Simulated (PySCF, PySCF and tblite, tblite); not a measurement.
# C₄H₈O: conformers and averaged spectra, part 3 of 3

PySCF and tblite. Atoms count from 0. Earlier steps stand in the parts before.

## 19. Couplings, conformer 1: B3LYP/pcSseg-1+pcJ-1

What the job is given:

```
{"job": {"xc": "B3LYP", "basis": {"default": "pcSseg-1", "H": "pcJ-1"}, "nuclei": ["H", "F", "P", "Si", "B"], "kind": "j"}, "charge": 0, "multiplicity": 1}
C      1.393502    -0.359272     0.565358
C      0.617654     0.171772    -0.630245
C     -0.865070    -0.192546    -0.595041
C     -1.596990     0.467482     0.540189
O     -2.338265    -0.087074     1.305455
H      0.999858     0.038496     1.515002
H      1.332246    -1.457617     0.622996
H      2.457551    -0.085322     0.507900
H      0.718552     1.270645    -0.684476
H      1.056535    -0.213365    -1.564750
H     -1.024577    -1.279923    -0.521953
H     -1.352624     0.154186    -1.525197
H     -1.402759     1.573023     0.630899
```

Standard output:

```text
coarse grid: 10392 points
cycle   1  E = -232.2572617493  dE =  4.301e-01  |g| = 8.342e-01  |ddm| = 2.639e+00
cycle   2  E = -231.7547843547  dE =  5.025e-01  |g| = 1.789e+00  |ddm| = 2.548e+00
cycle   3  E = -232.3901438331  dE = -6.354e-01  |g| = 1.943e-01  |ddm| = 2.070e+00
cycle   4  E = -232.3980804584  dE = -7.937e-03  |g| = 8.074e-02  |ddm| = 2.039e-01
cycle   5  E = -232.3995954126  dE = -1.515e-03  |g| = 1.208e-02  |ddm| = 6.461e-02
cycle   6  E = -232.3996257277  dE = -3.032e-05  |g| = 4.005e-03  |ddm| = 1.091e-02
cycle   7  E = -232.3996290441  dE = -3.316e-06  |g| = 1.071e-03  |ddm| = 4.305e-03
final grid: 99016 points
cycle   8  E = -232.4505792902  dE = -2.415e-05  |g| = 6.947e-03  |ddm| = 1.619e-02
cycle   9  E = -232.4505543174  dE =  2.497e-05  |g| = 1.322e-02  |ddm| = 1.316e-02
cycle  10  E = -232.4505891655  dE = -3.485e-05  |g| = 1.944e-03  |ddm| = 9.537e-03
cycle  11  E = -232.4505899275  dE = -7.620e-07  |g| = 1.361e-04  |ddm| = 1.486e-03
cycle  12  E = -232.4505899311  dE = -3.643e-09  |g| = 6.797e-05  |ddm| = 1.966e-04
cycle  13  E = -232.4505899322  dE = -1.054e-09  |g| = 1.548e-05  |ddm| = 6.591e-05
cycle  14  E = -232.4505899323  dE = -5.343e-11  |g| = 3.200e-06  |ddm| = 1.294e-05
converged SCF energy = -232.4505899323

Indirect spin-spin couplings (Hz)
  i      j    bonds     total        FC       PSO       DSO        SD
  5 H    6 H    2    -14.365   -14.253     2.249    -2.360         -
  5 H    7 H    2    -14.563   -14.427     2.368    -2.503         -
  5 H    8 H    3      4.353     4.484     0.401    -0.532         -
  5 H    9 H    3     17.450    17.870     2.405    -2.825         -
  5 H   10 H    4     -0.318    -0.194     0.380    -0.504         -
  5 H   11 H    4     -0.693    -0.436     1.414    -1.671         -
  5 H   12 H    5      0.184     0.065    -0.656     0.775         -
  6 H    7 H    2    -14.458   -14.297     2.428    -2.589         -
  6 H    8 H    3     16.409    16.827     2.406    -2.823         -
  6 H    9 H    3      4.295     4.443     0.480    -0.628         -
  6 H   11 H    4     -0.605    -0.379     1.255    -1.481         -
  6 H   12 H    5     -0.218    -0.037     0.933    -1.114         -
  7 H    8 H    3      3.570     3.701     0.384    -0.514         -
  7 H    9 H    3      3.898     4.040     0.419    -0.561         -
  7 H   10 H    4     -0.449    -0.219     1.268    -1.497         -
  7 H   11 H    4      1.792     2.002     1.471    -1.681         -
  8 H    9 H    2    -16.038   -16.000     1.984    -2.022         -
  8 H   10 H    3     15.007    15.388     2.375    -2.756         -
  8 H   11 H    3      2.962     3.022     0.323    -0.383         -
  9 H   10 H    3      2.751     2.870     0.456    -0.575         -
  9 H   11 H    3      6.531     6.584     0.107    -0.160         -
  9 H   12 H    4     -0.383    -0.197     1.241    -1.427         -
 10 H   11 H    2    -15.978   -15.966     2.031    -2.042         -
 10 H   12 H    3      7.265     7.732     2.306    -2.774         -
 11 H   12 H    3      0.022     0.115     0.574    -0.666         -
```

Run time: 12 s. Hardware: 1 thread of Arm Neoverse V1, shared host; peak memory 0.75 GiB.

Key values: HOMO -7.10 eV, LUMO -0.90 eV; dipole 2.91 D.

## 20. Couplings, conformer 2: B3LYP/pcSseg-1+pcJ-1

What the job is given:

```
{"job": {"xc": "B3LYP", "basis": {"default": "pcSseg-1", "H": "pcJ-1"}, "nuclei": ["H", "F", "P", "Si", "B"], "kind": "j"}, "charge": 0, "multiplicity": 1}
C     -1.767949    -0.291273    -0.179196
C     -0.466360     0.482203    -0.049870
C      0.764045    -0.420310    -0.055832
C      2.049164     0.328911     0.153227
O      3.045198     0.188817    -0.503102
H     -1.797165    -0.869432    -1.116174
H     -1.892636    -1.003959     0.651876
H     -2.638044     0.382076    -0.175551
H     -0.384097     1.213008    -0.872842
H     -0.477101     1.076536     0.880911
H      0.850625    -0.998352    -0.989333
H      0.683632    -1.148978     0.774041
H      2.026302     1.061239     1.007293
```

Standard output:

```text
coarse grid: 10392 points
cycle   1  E = -232.2570210937  dE =  4.325e-01  |g| = 8.359e-01  |ddm| = 2.656e+00
cycle   2  E = -231.7496994139  dE =  5.073e-01  |g| = 1.797e+00  |ddm| = 2.577e+00
cycle   3  E = -232.3907104303  dE = -6.410e-01  |g| = 1.907e-01  |ddm| = 2.090e+00
cycle   4  E = -232.3983673174  dE = -7.657e-03  |g| = 8.010e-02  |ddm| = 2.047e-01
cycle   5  E = -232.3998584922  dE = -1.491e-03  |g| = 1.334e-02  |ddm| = 6.649e-02
cycle   6  E = -232.3998960337  dE = -3.754e-05  |g| = 4.397e-03  |ddm| = 1.174e-02
cycle   7  E = -232.3999001570  dE = -4.123e-06  |g| = 9.681e-04  |ddm| = 4.884e-03
final grid: 99016 points
cycle   8  E = -232.4507215926  dE = -2.656e-05  |g| = 6.150e-03  |ddm| = 1.604e-02
cycle   9  E = -232.4507047260  dE =  1.687e-05  |g| = 1.103e-02  |ddm| = 1.131e-02
cycle  10  E = -232.4507293509  dE = -2.462e-05  |g| = 1.933e-03  |ddm| = 8.382e-03
cycle  11  E = -232.4507300816  dE = -7.308e-07  |g| = 1.501e-04  |ddm| = 1.468e-03
cycle  12  E = -232.4507300858  dE = -4.110e-09  |g| = 8.775e-05  |ddm| = 2.274e-04
cycle  13  E = -232.4507300876  dE = -1.841e-09  |g| = 1.168e-05  |ddm| = 7.844e-05
cycle  14  E = -232.4507300876  dE = -2.973e-11  |g| = 3.216e-06  |ddm| = 1.119e-05
converged SCF energy = -232.4507300876

Indirect spin-spin couplings (Hz)
  i      j    bonds     total        FC       PSO       DSO        SD
  5 H    6 H    2    -14.000   -13.856     2.383    -2.527         -
  5 H    7 H    2    -14.473   -14.307     2.466    -2.632         -
  5 H    8 H    3      4.300     4.444     0.461    -0.604         -
  5 H    9 H    3     16.460    16.886     2.422    -2.849         -
  5 H   11 H    4     -0.373    -0.251     0.384    -0.507         -
  6 H    7 H    2    -14.305   -14.139     2.465    -2.631         -
  6 H    8 H    3     16.121    16.547     2.426    -2.852         -
  6 H    9 H    3      4.309     4.445     0.458    -0.594         -
  6 H   10 H    4     -0.348    -0.215     0.450    -0.583         -
  7 H    8 H    3      3.684     3.819     0.393    -0.528         -
  7 H    9 H    3      3.921     4.056     0.395    -0.530         -
  7 H   10 H    4     -0.583    -0.352     1.256    -1.488         -
  7 H   11 H    4     -0.258    -0.029     1.267    -1.497         -
  8 H    9 H    2    -14.833   -14.807     1.931    -1.957         -
  8 H   10 H    3      4.733     4.819     0.330    -0.417         -
  8 H   11 H    3     16.310    16.700     2.382    -2.772         -
  9 H   10 H    3     14.979    15.365     2.372    -2.758         -
  9 H   11 H    3      3.970     4.035     0.358    -0.422         -
 10 H   11 H    2    -16.031   -16.044     1.950    -1.937         -
 10 H   12 H    3      7.185     7.654     2.320    -2.790         -
 11 H   12 H    3     -0.052     0.048     0.603    -0.703         -
```

Run time: 12 s. Hardware: 1 thread of Arm Neoverse V1, shared host; peak memory 0.75 GiB.

Key values: HOMO -7.10 eV, LUMO -0.89 eV; dipole 2.94 D.

## 21. Couplings, conformer 3: B3LYP/pcSseg-1+pcJ-1

What the job is given:

```
{"job": {"xc": "B3LYP", "basis": {"default": "pcSseg-1", "H": "pcJ-1"}, "nuclei": ["H", "F", "P", "Si", "B"], "kind": "j"}, "charge": 0, "multiplicity": 1}
C     -1.770354     0.315451     0.060812
C     -0.287808     0.619020    -0.075687
C      0.575380    -0.628946    -0.103666
C      2.049292    -0.364657    -0.215158
O      2.546838     0.728069    -0.270635
H     -1.984770    -0.236217     0.990607
H     -2.368696     1.238663     0.078776
H     -2.135745    -0.299943    -0.777395
H     -0.098135     1.202109    -0.991591
H      0.049449     1.264310     0.751707
H      0.299392    -1.300261    -0.939752
H      0.426737    -1.248602     0.802043
H      2.690855    -1.285096    -0.241246
```

Standard output:

```text
coarse grid: 10392 points
cycle   1  E = -232.2549932904  dE =  4.433e-01  |g| = 8.435e-01  |ddm| = 2.663e+00
cycle   2  E = -231.7134290970  dE =  5.416e-01  |g| = 1.838e+00  |ddm| = 2.938e+00
cycle   3  E = -232.3930660332  dE = -6.796e-01  |g| = 1.838e-01  |ddm| = 2.416e+00
cycle   4  E = -232.3998765391  dE = -6.811e-03  |g| = 8.383e-02  |ddm| = 2.075e-01
cycle   5  E = -232.4015116282  dE = -1.635e-03  |g| = 1.232e-02  |ddm| = 7.033e-02
cycle   6  E = -232.4015426101  dE = -3.098e-05  |g| = 4.368e-03  |ddm| = 1.106e-02
cycle   7  E = -232.4015467398  dE = -4.130e-06  |g| = 9.518e-04  |ddm| = 4.885e-03
final grid: 99016 points
cycle   8  E = -232.4525643497  dE = -2.792e-05  |g| = 6.843e-03  |ddm| = 2.249e-02
cycle   9  E = -232.4525418353  dE =  2.251e-05  |g| = 1.274e-02  |ddm| = 1.412e-02
cycle  10  E = -232.4525736953  dE = -3.186e-05  |g| = 1.926e-03  |ddm| = 1.037e-02
cycle  11  E = -232.4525744566  dE = -7.614e-07  |g| = 1.425e-04  |ddm| = 1.581e-03
cycle  12  E = -232.4525744604  dE = -3.811e-09  |g| = 8.089e-05  |ddm| = 2.325e-04
cycle  13  E = -232.4525744620  dE = -1.587e-09  |g| = 9.930e-06  |ddm| = 7.624e-05
cycle  14  E = -232.4525744620  dE = -2.035e-11  |g| = 2.158e-06  |ddm| = 9.717e-06
converged SCF energy = -232.4525744620

Indirect spin-spin couplings (Hz)
  i      j    bonds     total        FC       PSO       DSO        SD
  5 H    6 H    2    -14.467   -14.309     2.445    -2.602         -
  5 H    7 H    2    -13.807   -13.673     2.374    -2.507         -
  5 H    8 H    3     16.934    17.350     2.400    -2.816         -
  5 H    9 H    3      4.243     4.378     0.448    -0.583         -
  5 H   10 H    4     -0.318    -0.187     0.428    -0.559         -
  6 H    7 H    2    -14.450   -14.293     2.447    -2.604         -
  6 H    8 H    3      3.909     4.036     0.377    -0.504         -
  6 H    9 H    3      3.938     4.064     0.374    -0.500         -
  6 H   10 H    4     -0.504    -0.269     1.270    -1.505         -
  6 H   11 H    4     -0.465    -0.230     1.270    -1.505         -
  6 H   12 H    5      1.190     1.358     1.055    -1.223         -
  7 H    8 H    3      4.231     4.368     0.454    -0.591         -
  7 H    9 H    3     17.022    17.437     2.399    -2.814         -
  7 H   11 H    4     -0.311    -0.185     0.396    -0.522         -
  8 H    9 H    2    -16.467   -16.484     1.770    -1.753         -
  8 H   10 H    3      4.050     4.139     0.355    -0.444         -
  8 H   11 H    3     14.453    14.850     2.372    -2.768         -
  8 H   12 H    4     -0.831    -0.545     1.293    -1.580         -
  9 H   10 H    3     14.500    14.896     2.371    -2.768         -
  9 H   11 H    3      3.784     3.878     0.382    -0.476         -
  9 H   12 H    4     -0.838    -0.546     1.303    -1.595         -
 10 H   11 H    2    -23.353   -23.433     1.813    -1.733         -
 10 H   12 H    3      0.375     0.437     0.243    -0.304         -
 11 H   12 H    3      0.344     0.407     0.254    -0.317         -
```

Run time: 12 s. Hardware: 1 thread of Arm Neoverse V1, shared host; peak memory 0.76 GiB.

In short: HOMO -7.16 eV, LUMO -0.79 eV; dipole 2.62 D.

## 22. Couplings, conformer 4: B3LYP/pcSseg-1+pcJ-1

What the job is given:

```
{"job": {"xc": "B3LYP", "basis": {"default": "pcSseg-1", "H": "pcJ-1"}, "nuclei": ["H", "F", "P", "Si", "B"], "kind": "j"}, "charge": 0, "multiplicity": 1}
C      1.460369    -0.548510     0.209211
C      0.607473     0.642377    -0.202921
C     -0.831180     0.559781     0.282247
C     -1.671228    -0.490959    -0.387888
O     -1.302494    -1.206638    -1.280965
H      2.497195    -0.433683    -0.140711
H      1.491088    -0.658472     1.305599
H      1.064410    -1.481387    -0.216973
H      1.055149     1.573468     0.181496
H      0.602760     0.729729    -1.301888
H     -1.366915     1.516784     0.134849
H     -0.888380     0.379700     1.372751
H     -2.721317    -0.565509     0.003003
```

Standard output:

```text
coarse grid: 10392 points
cycle   1  E = -232.2548471444  dE =  4.396e-01  |g| = 8.440e-01  |ddm| = 2.651e+00
cycle   2  E = -231.7013498896  dE =  5.535e-01  |g| = 1.851e+00  |ddm| = 2.889e+00
cycle   3  E = -232.3931666403  dE = -6.918e-01  |g| = 1.843e-01  |ddm| = 2.389e+00
cycle   4  E = -232.3998857863  dE = -6.719e-03  |g| = 8.670e-02  |ddm| = 2.059e-01
cycle   5  E = -232.4016239491  dE = -1.738e-03  |g| = 1.190e-02  |ddm| = 7.099e-02
cycle   6  E = -232.4016536688  dE = -2.972e-05  |g| = 3.729e-03  |ddm| = 1.157e-02
cycle   7  E = -232.4016564695  dE = -2.801e-06  |g| = 1.088e-03  |ddm| = 3.826e-03
final grid: 99016 points
cycle   8  E = -232.4522306853  dE = -2.764e-05  |g| = 6.999e-03  |ddm| = 1.827e-02
cycle   9  E = -232.4522076862  dE =  2.300e-05  |g| = 1.291e-02  |ddm| = 1.405e-02
cycle  10  E = -232.4522405319  dE = -3.285e-05  |g| = 2.004e-03  |ddm| = 1.024e-02
cycle  11  E = -232.4522413583  dE = -8.265e-07  |g| = 1.254e-04  |ddm| = 1.582e-03
cycle  12  E = -232.4522413615  dE = -3.194e-09  |g| = 5.760e-05  |ddm| = 1.651e-04
cycle  13  E = -232.4522413623  dE = -7.396e-10  |g| = 1.519e-05  |ddm| = 5.845e-05
converged SCF energy = -232.4522413623

Indirect spin-spin couplings (Hz)
  i      j    bonds     total        FC       PSO       DSO        SD
  5 H    6 H    2    -14.468   -14.330     2.397    -2.536         -
  5 H    7 H    2    -14.850   -14.719     2.334    -2.464         -
  5 H    8 H    3      4.353     4.485     0.361    -0.493         -
  5 H    9 H    3      3.467     3.581     0.358    -0.472         -
  5 H   10 H    4      1.713     1.934     1.458    -1.678         -
  5 H   11 H    4     -0.408    -0.175     1.268    -1.500         -
  5 H   12 H    5      0.155     0.389     1.237    -1.471         -
  6 H    7 H    2    -13.318   -13.202     2.280    -2.396         -
  6 H    8 H    3      3.868     4.015     0.483    -0.630         -
  6 H    9 H    3     15.691    16.099     2.379    -2.787         -
  6 H   10 H    4     -0.420    -0.203     1.181    -1.398         -
  6 H   12 H    5     -0.157    -0.006     0.719    -0.870         -
  7 H    8 H    3     16.707    17.122     2.376    -2.790         -
  7 H    9 H    3      4.634     4.742     0.230    -0.338         -
  7 H   10 H    4     -0.852    -0.568     1.439    -1.723         -
  7 H   11 H    4     -0.368    -0.239     0.307    -0.435         -
  8 H    9 H    2    -15.273   -15.234     1.980    -2.019         -
  8 H   10 H    3      5.935     5.976     0.011    -0.053         -
  8 H   11 H    3      2.235     2.369     0.536    -0.669         -
  8 H   12 H    4      1.555     1.762     1.449    -1.656         -
  9 H   10 H    3      1.842     1.953     0.467    -0.578         -
  9 H   11 H    3     14.027    14.414     2.369    -2.756         -
  9 H   12 H    4     -0.756    -0.452     1.324    -1.628         -
 10 H   11 H    2    -23.452   -23.512     1.872    -1.812         -
 10 H   12 H    3      0.322     0.385     0.287    -0.350         -
 11 H   12 H    3      0.519     0.567     0.176    -0.224         -
```

It took 12 s on 1 thread of Arm Neoverse V1, shared host; peak memory 0.76 GiB.

Key values: HOMO -7.16 eV, LUMO -0.84 eV; dipole 2.60 D.

## 23. The ensemble: properties at PBE0/pcSseg-1

What the job is given:

```
{"job": {"study": "conf", "smiles": "CCCC=O", "search": {"seed": 4490, "n_embed": 90, "ff_keep": 18, "window": 4.0, "nmax": 7, "temps": [250, 273.15, 298.15, 323.15, 373.15], "t_ref": 298.15, "order": 0.0005, "geom": true}, "level": {"nmr": {"xc": "PBE0", "basis": "pcSseg-1"}, "sp": {"xc": "PBE0", "basis": "def2-TZVP"}, "j": {"xc": "B3LYP", "basis": {"default": "pcSseg-1", "H": "pcJ-1"}, "nuclei": ["H", "F", "P", "Si", "B"], "top": 4}}, "kind": "conf"}, "charge": 0, "multiplicity": 1}
C      1.460369    -0.548510     0.209211
C      0.607473     0.642377    -0.202921
C     -0.831180     0.559781     0.282247
C     -1.671228    -0.490959    -0.387888
O     -1.302494    -1.206638    -1.280965
H      2.497195    -0.433683    -0.140711
H      1.491088    -0.658472     1.305599
H      1.064410    -1.481387    -0.216973
H      1.055149     1.573468     0.181496
H      0.602760     0.729729    -1.301888
H     -1.366915     1.516784     0.134849
H     -0.888380     0.379700     1.372751
H     -2.721317    -0.565509     0.003003
```

Standard output:

```text
conformer  sym    E(xTB)   E(DFT)   G(298.15 K)  weight  dipole/D
    1     C1      0.000    0.839    0.695   0.1230    2.956
    2     C1      0.231    0.940    0.693   0.1234    2.995
    3     Cs      0.139    0.000    0.098   0.3367    2.634
    4     C1      0.453    0.165    0.000   0.3972    2.610
    5     C1      1.087    2.026    1.779   0.0197    3.014

mean shielding (ppm) by class
class atoms           250 K   273.15 K   298.15 K   323.15 K   373.15 K
  0 C  0            169.329    169.308    169.289    169.271    169.243
  1 C  1            166.771    166.707    166.643    166.585    166.482
  2 C  2            134.695    134.733    134.769    134.802    134.856
  3 C  3            -20.182    -20.224    -20.264    -20.299    -20.358
  4 O  4           -364.602    -365.19   -365.775    -366.31   -367.239
  5 H  5,6,7         30.281     30.279     30.276     30.274     30.269
  6 H  8,9           29.778     29.775     29.772     29.769     29.765
  7 H  10,11         29.073     29.077     29.082     29.087     29.094
  8 H  12            21.423     21.427      21.43     21.433     21.437
```

Hardware: 1 thread of Arm Neoverse V1, shared host.

The search (ETKDG and KDG, MMFF94s, GFN2-xTB) embedded 90 structures, kept 5 distinct ones after the force field and 4 after xTB; 5 were carried on (window 4.0 kcal/mol at the search's own energies). Energies: PBE0/def2-TZVP with D3(BJ).

The conformers at 298 K:

```
no.  group  mirror pair  ΔE xTB  ΔE DFT    ΔG  weight (%)  μ (D)  C0–C1–C2–C3 (°)  C1–C2–C3–O4 (°)      A, B, C (GHz)
  1     C1          yes    0.00    0.84  0.69        12.3   2.96               66             -132  10.25, 2.95, 2.56
  2     C1          yes    0.23    0.94  0.69        12.3   3.00             -177             -133  21.42, 2.13, 2.07
  3     Cs           no    0.14    0.00  0.10        33.7   2.63             -179                0  15.14, 2.57, 2.29
  4     C1          yes    0.45    0.17  0.00        39.7   2.61              -70               -3   8.48, 3.65, 2.93
  5     C1          yes    1.09    2.03  1.78         2.0   3.01              -68             -122  12.82, 2.60, 2.39
```

Energies in kcal/mol. ΔG holds xTB vibrations and rotation, symmetry numbers and mirror pairs.

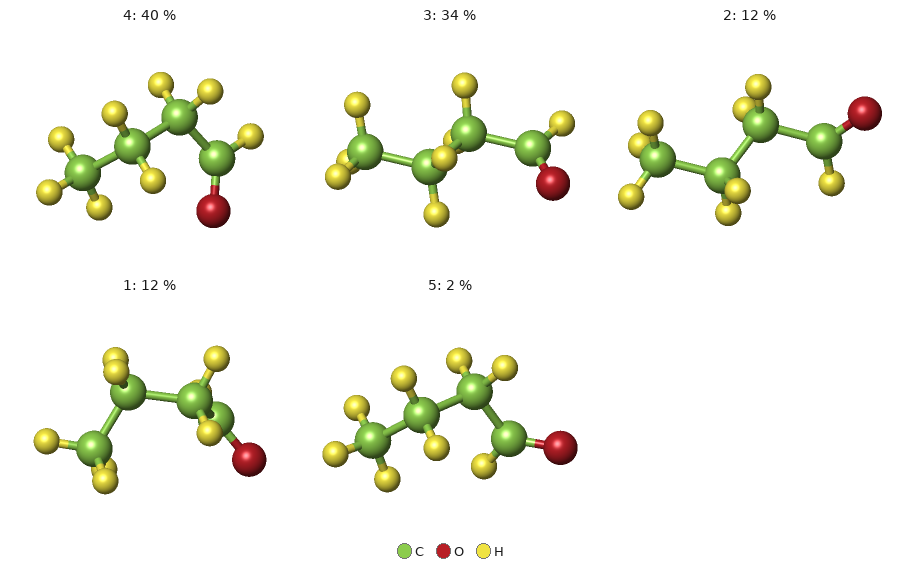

The conformers with their weights.

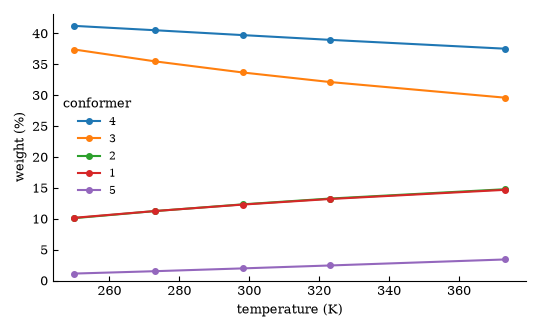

Weights against temperature.

How the weights hang on the way they are made:

```
                                  scheme    4   3   2   1   5  mean μ (D)
                         DFT free energy   40  34  12  12   2        2.72
            DFT energy, symmetry counted   44  29  12  14   2        2.72
                        DFT energy alone   34  45   9  11   1        2.70
            xTB energy, symmetry counted   17  15  25  37   6        2.86
                         xTB free energy   16  18  27  33   6        2.86
                   lowest conformer only  100   0   0   0   0        2.61
                           equal weights   20  20  20  20  20        2.84
conformers found from three starts alone    0  73   0  27   0        2.72
```

Shifts against references run at the same level (13C TMS 184.4, 1H TMS 31.27, 17O H2O 334.6 ppm of shielding), by class of atoms, at 298 K:

```
     atoms                              environment  no. 4  no. 3  no. 2  average
        C3                 aldehyde carbonyl carbon  204.5  204.0  204.8    204.7
        C2                  sp3 CH2 α to a carbonyl   48.8   51.1   50.0     49.6
        C1                                  sp3 CH2   17.3   17.0   19.3     17.8
        C0                            methyl carbon   14.8   15.0   16.3     15.1
       H12  hydrogen on an aldehyde carbonyl carbon   9.86   9.90   9.70     9.84
  H10, H11   hydrogen on an sp3 CH2 α to a carbonyl   2.29   2.19   1.96     2.18
    H8, H9                   hydrogen on an sp3 CH2   1.47   1.46   1.47     1.50
H5, H6, H7              hydrogen on a methyl carbon   1.00   0.95   1.11     0.99
        O4                          aldehyde oxygen  693.0  695.9  710.8    700.3
```

Couplings (Hz, B3LYP/pcSseg-1+pcJ-1; one pair named for each class), from conformers that hold 98 % of the weight:

```
   pair  bonds  no. 4  no. 3  no. 2  average
H10–H11      2  -23.4  -23.4  -16.0    -21.6
  H8–H9      2  -15.3  -16.5  -14.8    -15.7
  H5–H6      2  -14.2  -14.2  -14.3    -14.3
  H5–H8      3    8.1    8.4    8.1      8.2
 H8–H11      3    2.0   14.5   15.6      8.1
 H8–H10      3   10.0    3.9    4.3      7.3
H10–H12      3    0.4    0.4    3.6      1.2
```

Effective distances for nuclear Overhauser effects, ⟨r⁻⁶⟩^(−1/6) over all pairs of two classes (Å): H10···H12 2.54; H5···H8 2.63; H8···H10 2.64; H5···H10 3.09; H8···H12 3.28; H5···H12 4.09.

## 24. Summary of results

What follows sums up all 3 parts.

| quantity | value |
| --- | --- |
| conformers | 5; the first in weight is no. 4 (C1), 40 % at 298 K |
| root-mean-square dipole | 2.72 D |
| averaged 13C shifts (PBE0/pcSseg-1) | 204.7, 49.6, 17.8, 15.1 ppm |
| averaged 1H shifts (PBE0/pcSseg-1) | 9.84, 2.18, 1.50, 0.99 ppm |

**Reading.** At 298 K conformer 4 holds 40 % of the ensemble (41 % at 250 K, 38 % at 373 K). It is not the lowest in DFT energy (no. 3 is): its mirror image counts too, which doubles its weight. xTB puts no. 1 lowest, DFT no. 3. Among conformers over 5 %, H10, H11 differ by 0.33 ppm, while the average moves by 0.02 ppm from 250 to 373 K. Among vicinal couplings, H8–H11 differs most between the conformers listed (2.0 for no. 4, 14.5 for no. 3, 15.6 for no. 2; average 8.1 Hz).
